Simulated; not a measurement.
# Single-point calculation, with input and output: Ga31P32 (charge −3) (part 1 of 2)

Ga31P32 (defect cell, 63 atoms in the cell, total charge −3), computed with DFT, HSE06, PAW, plane waves (unnamed code).

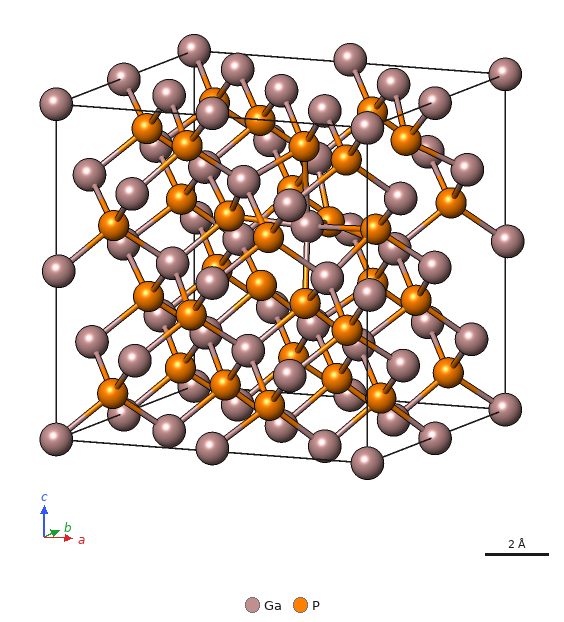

**Figure 1.** The input geometry (ball-and-stick view of the cell of the calculation, seen slightly off an axis). An atom can appear more than once, as a periodic image.

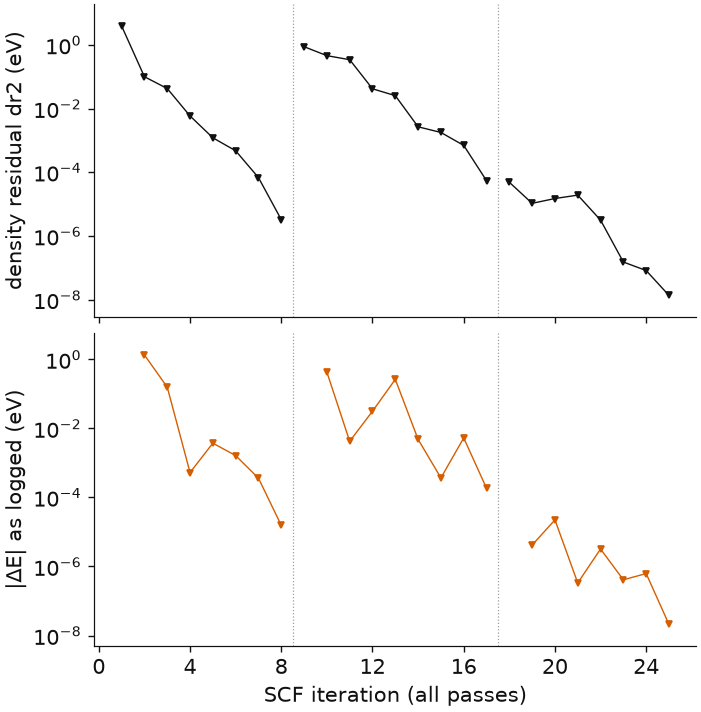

**Figure 2.** Convergence of the self-consistent field: density residual dr2 and size of the energy change against the SCF iteration. The run starts with a semilocal functional; after that each stretch between dotted lines is one SCF of the hybrid functional between two exact rebuilds of the exchange operator by the outer loop. Early passes are stopped at a loose threshold. The passes take 8, 9 and 8 iterations.

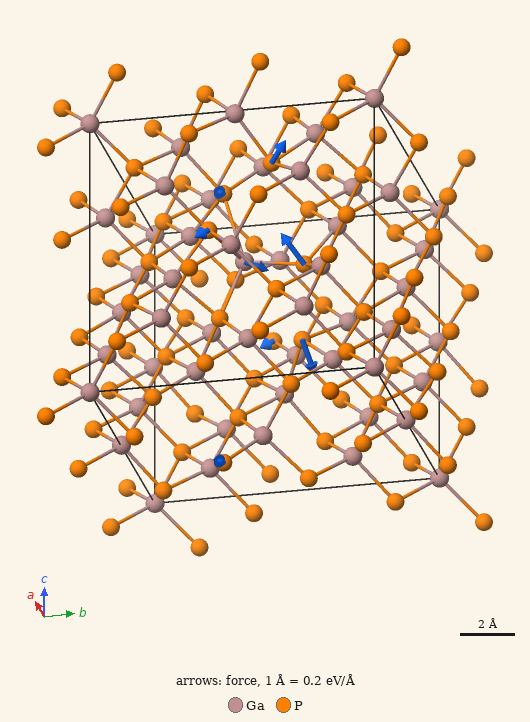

**Figure 3.** Forces on the atoms as blue arrows (ball-and-stick view of the cell of the calculation, seen at an oblique angle; bonded neighbours outside the cell are drawn too); the smallest are left out. The largest act on P39 (0.30 eV/Å); P50 (0.29 eV/Å); P55 (0.22 eV/Å); Ga23 (0.20 eV/Å), among others. Atoms are counted from 1 in the order of the input and aren't labelled in the picture. 

These pictures come from the run below.

Input file:
```yaml
crystal:
  lattice:
    - [10.876976, 0.000000, 0.000000]
    - [0.000000, 10.876976, 0.000000]
    - [0.000000, 0.000000, 10.876976]
  atoms:
    - { symbol: Ga, position: [0.999604, 0.001139, 0.999536] }
    - { symbol: Ga, position: [0.008648, 0.998334, 0.502420] }
    - { symbol: Ga, position: [0.991937, 0.508959, 0.991868] }
    - { symbol: Ga, position: [0.996447, 0.496397, 0.504026] }
    - { symbol: Ga, position: [0.502487, 0.998333, 0.008579] }
    - { symbol: Ga, position: [0.502247, 0.998413, 0.502180] }
    - { symbol: Ga, position: [0.504094, 0.496396, 0.996379] }
    - { symbol: Ga, position: [0.250841, 0.252632, 0.002908] }
    - { symbol: Ga, position: [0.258832, 0.259574, 0.502064] }
    - { symbol: Ga, position: [0.249212, 0.753438, 0.000792] }
    - { symbol: Ga, position: [0.259821, 0.740564, 0.497891] }
    - { symbol: Ga, position: [0.746952, 0.261882, 0.990738] }
    - { symbol: Ga, position: [0.765566, 0.238739, 0.496651] }
    - { symbol: Ga, position: [0.756714, 0.738861, 0.993875] }
    - { symbol: Ga, position: [0.753288, 0.756208, 0.500784] }
    - { symbol: Ga, position: [0.252534, 0.000652, 0.252465] }
    - { symbol: Ga, position: [0.242390, 0.003636, 0.748809] }
    - { symbol: Ga, position: [0.253447, 0.514886, 0.253378] }
    - { symbol: Ga, position: [0.256397, 0.499530, 0.750774] }
    - { symbol: Ga, position: [0.748877, 0.003636, 0.242322] }
    - { symbol: Ga, position: [0.751568, 0.999101, 0.751498] }
    - { symbol: Ga, position: [0.750844, 0.499527, 0.256327] }
    - { symbol: Ga, position: [0.606026, 0.454257, 0.605957] }
    - { symbol: Ga, position: [0.002976, 0.252631, 0.250775] }
    - { symbol: Ga, position: [0.990805, 0.261883, 0.746885] }
    - { symbol: Ga, position: [0.000859, 0.753438, 0.249145] }
    - { symbol: Ga, position: [0.993943, 0.738860, 0.756647] }
    - { symbol: Ga, position: [0.502132, 0.259573, 0.258765] }
    - { symbol: Ga, position: [0.496719, 0.238739, 0.765499] }
    - { symbol: Ga, position: [0.497960, 0.740562, 0.259754] }
    - { symbol: Ga, position: [0.500854, 0.756207, 0.753221] }
    - { symbol: P, position: [0.125945, 0.125106, 0.125877] }
    - { symbol: P, position: [0.123924, 0.136964, 0.624689] }
    - { symbol: P, position: [0.121125, 0.627143, 0.121057] }
    - { symbol: P, position: [0.126687, 0.622610, 0.625999] }
    - { symbol: P, position: [0.624756, 0.136964, 0.123856] }
    - { symbol: P, position: [0.626966, 0.124082, 0.626898] }
    - { symbol: P, position: [0.626067, 0.622609, 0.126619] }
    - { symbol: P, position: [0.585161, 0.659725, 0.585094] }
    - { symbol: P, position: [0.374846, 0.379709, 0.128418] }
    - { symbol: P, position: [0.391091, 0.373423, 0.634514] }
    - { symbol: P, position: [0.377320, 0.871293, 0.131280] }
    - { symbol: P, position: [0.369688, 0.879170, 0.627788] }
    - { symbol: P, position: [0.875569, 0.377640, 0.124717] }
    - { symbol: P, position: [0.856411, 0.384649, 0.626128] }
    - { symbol: P, position: [0.872806, 0.874067, 0.120974] }
    - { symbol: P, position: [0.881042, 0.875758, 0.627920] }
    - { symbol: P, position: [0.377633, 0.126824, 0.377566] }
    - { symbol: P, position: [0.369656, 0.115190, 0.883867] }
    - { symbol: P, position: [0.390039, 0.607846, 0.389972] }
    - { symbol: P, position: [0.376851, 0.628026, 0.877903] }
    - { symbol: P, position: [0.883934, 0.115189, 0.369588] }
    - { symbol: P, position: [0.874912, 0.128899, 0.874844] }
    - { symbol: P, position: [0.877970, 0.628026, 0.376783] }
    - { symbol: P, position: [0.855871, 0.606431, 0.855803] }
    - { symbol: P, position: [0.128486, 0.379709, 0.374778] }
    - { symbol: P, position: [0.124785, 0.377641, 0.875500] }
    - { symbol: P, position: [0.131348, 0.871294, 0.377251] }
    - { symbol: P, position: [0.121043, 0.874067, 0.872738] }
    - { symbol: P, position: [0.634583, 0.373424, 0.391021] }
    - { symbol: P, position: [0.626196, 0.384649, 0.856343] }
    - { symbol: P, position: [0.627855, 0.879170, 0.369620] }
    - { symbol: P, position: [0.627988, 0.875759, 0.880974] }
  symmetry: { detect: false }
kpoints:
  mp_grid: { grid: [1, 1, 1], shift: [0.25, 0.25, 0.25] }
hamiltonian:
  xc: hse06
total_charge: -3
scf:
  occupations: { method: fermi_dirac, width: 0.01 }
output:
  forces: true
  eigenvalues: true
  populations: true
  charged_corrections: { epsilon: 11.1 }
  eigenstates: { kpoints: [[0.25, 0.25, 0.25]], e_range: [-6.0, 6.0], localisation: true }
  write_density: true
  write_potential: true
  elf: true
  volumetric_format: npy
```

Launch command:
```bash
dft run in.yaml --threads 4 --pin off --max-ram 61750MiB --runs-dir r --events-out ev --progress --plain --backend cuda --devices 0, --max-vram 37GiB
```

What the program printed:
```
Pseudopotentials: kind: paw
Functional definition: HSE06
  parameter a = 0.25
  parameter omega = 0.11/bohr
  exchange = pbe_x - a*pbe_x_sr(omega) + a*exact_x_sr(omega)
  correlation = pbe_c
Crystal: 63 atoms, lattice volume = 1286.840 Å³
Basis set: ecut = 420 eV, 25269 PW (Γ), exchange–correlation on 150×150×150 points (8 copies of the dense FFT grid, shifted against one another)
Bands: 346, of which v1, the nominal top of the filled ones, is band 283 counted from 1 (282 counted from 0)
Symmetry: 1 space group operations
k-points: 1
Non-local potential: Ga, projectors of the file, l = 0: 2, l = 1: 2, l = 2: 3, l = 3: 1
Non-local potential: P, projectors of the file, l = 0: 2, l = 1: 2, l = 2: 2
PAW form: soft (Blöchl's): semilocal exchange-correlation on the pseudo side does not see the compensation charge
PAW frozen core: Ga, regenerated for the run's functional, and the local potential with it (the file was generated under x = pbe(κ = 0.804, μ = 0.2195149727645171), c = pbe(β = 0.06672455060314922))
PAW frozen core: P, regenerated for the run's functional, and the local potential with it (the file was generated under x = pbe(κ = 0.804, μ = 0.2195149727645171), c = pbe(β = 0.06672455060314922))
PAW one-centre angular grid: Ga, 590 points (default); XC on 64 Gauss nodes
PAW one-centre angular grid: P, 110 points (default); XC on 64 Gauss nodes
Initial density: superposition of atomic densities (neutral atoms scaled as one to the charged cell's electrons: chi_scale 0, normalization atom), corrected by the library's trained network
Initial wavefunctions: pseudopotential atomic-orbital guess
Functional: x = pbe(κ = 0.804, μ = 0.2195149727645171), c = pbe(β = 0.06672455060314922), warm-up for x = pbe(κ = 0.804, μ = 0.2195149727645171) + 0.25 (exact − pbe) at short range (hse, ω = 0.20786987370883472 Å⁻¹), c = pbe(β = 0.06672455060314922); HSE06 as pw.x's `hse` composes it (authors' and Libxc's form: `xc: wpbeh`)
SCF iter   1: F=—  HF=-141456.651832 eV  |F-HF|=—  |Δ(HF+E_count)|=         —  Δρ=1.93e-2  dr2=3.91e0  ethr=1.77e-3  ⟨swp⟩=20.0  Hψ=1786  notcnv=1
preconditioner: auto → none  [insulator: Δε(μ)=0.995 eV  Ē_g=13.238 eV  σ=0.010 eV  W_gap=1.00  n_scr=256 (ndim 8)  ℏωp=24.6 eV  f_vac=0.010  D(μ)=0.00/eV (n_scr^D=0)]
iter 2 solved again at ethr=1.74e-5 eV; its pass at ethr=6.91e-4 eV (dr2=9.83e-2 eV) is discarded
SCF iter   2: F=—  HF=-141455.313896 eV  |F-HF|=—  |Δ(HF+E_count)|=    1.34e0  Δρ=1.86e-3  dr2=1.00e-1  ethr=1.74e-5  ⟨swp⟩=20.0  Hψ=1879  notcnv=1  defer=2
SCF iter   3: F=—  HF=-141455.157348 eV  |F-HF|=—  |Δ(HF+E_count)|=   1.57e-1  Δρ=1.97e-3  dr2=4.27e-2  ethr=1.74e-5  ⟨swp⟩=8.0  Hψ=1267  notcnv=0  defer=2
SCF iter   4: F=—  HF=-141455.156822 eV  |F-HF|=—  |Δ(HF+E_count)|=   5.27e-4  Δρ=5.34e-4  dr2=5.87e-3  ethr=7.55e-6  ⟨swp⟩=20.0  Hψ=1077  notcnv=1
SCF iter   5: F=—  HF=-141455.160557 eV  |F-HF|=—  |Δ(HF+E_count)|=   3.74e-3  Δρ=2.27e-4  dr2=1.21e-3  ethr=1.04e-6  ⟨swp⟩=7.0  Hψ=1099  notcnv=0  defer=2
SCF iter   6: F=—  HF=-141455.162191 eV  |F-HF|=—  |Δ(HF+E_count)|=   1.63e-3  Δρ=1.32e-4  dr2=4.73e-4  ethr=2.13e-7  ⟨swp⟩=5.0  Hψ=858  notcnv=0  defer=3
SCF iter   7: F=—  HF=-141455.162552 eV  |F-HF|=—  |Δ(HF+E_count)|=   3.61e-4  Δρ=4.57e-5  dr2=6.81e-5  ethr=8.35e-8  ⟨swp⟩=5.0  Hψ=811  notcnv=0  defer=2
SCF iter   8: F=-141455.162564 eV  HF=-141455.162567 eV  |F-HF|=3.34e-6  |Δ(HF+E_count)|=   1.55e-5  Δρ=1.84e-5  dr2=3.26e-6  ethr=1.20e-8  ⟨swp⟩=6.0  Hψ=823  notcnv=0  defer=2
SCF 1 stopped early in 8 iterations: F = -141455.162564 eV  dr2 = 3.26e-6
  greatest PAW one-centre occupation: 0.995 electrons in one spin orbital (limit 2), on the Ga atom at site 22 (counted from 0), in its partial waves of l = 2
Initial density: handed on by an earlier stage of this run
Initial wavefunctions: those handed on with the density
Functional: x = pbe(κ = 0.804, μ = 0.2195149727645171) + 0.25 (exact − pbe) at short range (hse, ω = 0.20786987370883472 Å⁻¹), c = pbe(β = 0.06672455060314922); HSE06 as pw.x's `hse` composes it (authors' and Libxc's form: `xc: wpbeh`)
Exchange kernel: α = 0.2500, screened, ω = 0.2079 Å⁻¹, Wigner–Seitz truncation, v(0) = 943.5736 eV·Å³, q-mesh 1×1×1, nearest image of the exchange supercell L = 10.88 Å, pair-density grid 48×48×48, without the augmentation charges, whose exchange is taken in its separable form (sized by the pseudopotential files, 75×75×75 at the most)
Frozen-core exchange: fock
SCF iter   1: F=—  HF=-141488.370531 eV  |F-HF|=—  |Δ(HF+E_count)|=         —  Δρ=1.28e-2  dr2=8.79e-1  ethr=5.75e-9  ⟨swp⟩=19.0  Hψ=2785  notcnv=0
preconditioner: auto → none  [insulator: Δε(μ)=1.392 eV  Ē_g=16.434 eV  σ=0.010 eV  W_gap=1.00  n_scr=256 (ndim 8)  ℏωp=24.6 eV  f_vac=0.004  D(μ)=0.00/eV (n_scr^D=0)]
SCF iter   2: F=—  HF=-141487.943966 eV  |F-HF|=—  |Δ(HF+E_count)|=   4.27e-1  Δρ=2.92e-3  dr2=4.59e-1  ethr=5.75e-9  ⟨swp⟩=7.0  Hψ=2011  notcnv=0
SCF iter   3: F=—  HF=-141487.939729 eV  |F-HF|=—  |Δ(HF+E_count)|=   4.24e-3  Δρ=2.03e-3  dr2=3.43e-1  ethr=5.75e-9  ⟨swp⟩=8.0  Hψ=1900  notcnv=0
SCF iter   4: F=—  HF=-141487.908236 eV  |F-HF|=—  |Δ(HF+E_count)|=   3.15e-2  Δρ=1.07e-3  dr2=4.18e-2  ethr=5.75e-9  ⟨swp⟩=6.0  Hψ=1740  notcnv=0
SCF iter   5: F=—  HF=-141488.172643 eV  |F-HF|=—  |Δ(HF+E_count)|=   2.64e-1  Δρ=1.83e-3  dr2=2.55e-2  ethr=5.75e-9  ⟨swp⟩=6.0  Hψ=1844  notcnv=0
SCF iter   6: F=—  HF=-141488.167831 eV  |F-HF|=—  |Δ(HF+E_count)|=   4.81e-3  Δρ=4.50e-4  dr2=2.68e-3  ethr=5.75e-9  ⟨swp⟩=5.0  Hψ=1497  notcnv=0
SCF iter   7: F=—  HF=-141488.167463 eV  |F-HF|=—  |Δ(HF+E_count)|=   3.68e-4  Δρ=1.16e-4  dr2=1.78e-3  ethr=5.75e-9  ⟨swp⟩=5.0  Hψ=1376  notcnv=0
SCF iter   8: F=—  HF=-141488.172761 eV  |F-HF|=—  |Δ(HF+E_count)|=   5.30e-3  Δρ=2.14e-4  dr2=6.98e-4  ethr=5.75e-9  ⟨swp⟩=6.0  Hψ=1508  notcnv=0
SCF iter   9: F=-141488.172571 eV  HF=-141488.172577 eV  |F-HF|=6.06e-6  |Δ(HF+E_count)|=   1.85e-4  Δρ=2.81e-5  dr2=5.46e-5  ethr=5.75e-9  ⟨swp⟩=4.0  Hψ=1029  notcnv=0
SCF 2 stopped early in 9 iterations: F = -141488.172571 eV  dr2 = 5.46e-5
  Residual-converged pass: ⟨swp⟩=4.0  Hψ=903  notcnv=0  max |occ|·‖R‖ = 5.6e-6 eV (tolerance 6.7e-6 eV)  dr2=5.46e-5  dr2_onsite=6.17e-6  max |Δocc| = 0.0e0
hybrid outer 1: dexx = +2.846e-1 eV, tail = 6.85e-4 eV
```

Cost: the HSE06 single point behind this (63 atoms in its input) took 42 s of wall time on one NVIDIA H100 GPU, with 4 threads of AMD EPYC 7R13. The host was shared with other jobs. The unnamed code was a development build.
